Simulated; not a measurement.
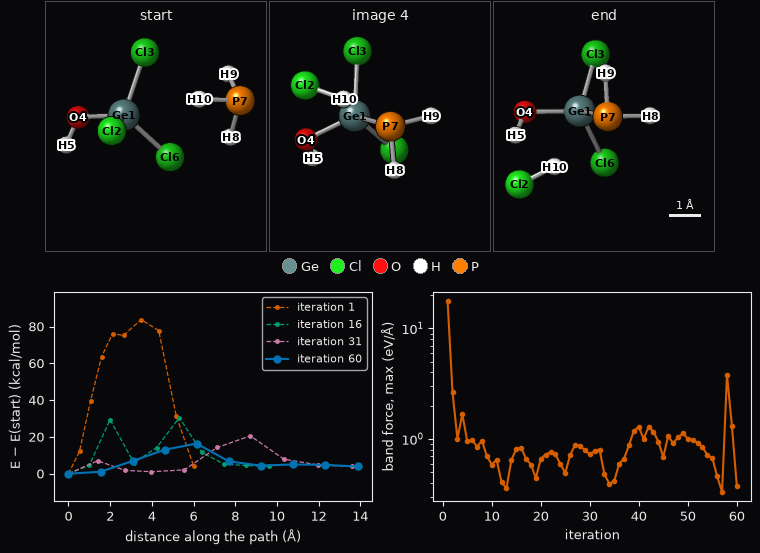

A nudged-elastic-band calculation for GePH4OCl3, made up at the start of GeHOCl₃ and PH$_{3}$. Images are numbered from 0 (start) to 9 (end). The plot follows the band through its iterations. A ball-and-stick model, seen at a tilt.

Theory: RKS PBE-D4/def2-SVP. Set-up: 8 movable images; no climbing image; force threshold 0.05 eV/Å; iteration limit 60; starting path through a guess of the saddle point.

Q: How did the profile develop, and is the result final?

A: The result isn't final. The band hadn't converged when the run stopped after 60 iterations. The largest component of the band force went from 18 to 0.38 eV/Å. The barrier read from it is provisional: over the last two iterations the highest image moved from 21.3 kcal/mol to 16.4 kcal/mol. The first iteration put the highest image at 83.8 kcal/mol. Forward barrier 16.4 kcal/mol, backward barrier 12.5 kcal/mol, with image 4 at the top; the reaction energy is +3.9 kcal/mol. The profile has 2 maxima (images 4, 7) with a dip at image 6 (+4.4 kcal/mol), which on an unconverged band is provisional.

Limits of the set-up: the start holds two separate molecules, 3.1 Å apart at their closest, whose relative position is a soft coordinate.

Cost: the PBE-D4/def2-SVP path search behind this (10 atoms in its input) lasted 22 min of wall time on 4 threads of Arm Neoverse N1, with a peak memory of 0.27 GiB. Launch command: `dft run input.yaml --threads 4 --pin off --max-ram 5120MiB --backend cpu --events-out ev --progress --plain --runs-dir out`. The host was shared, and the program was a development build.
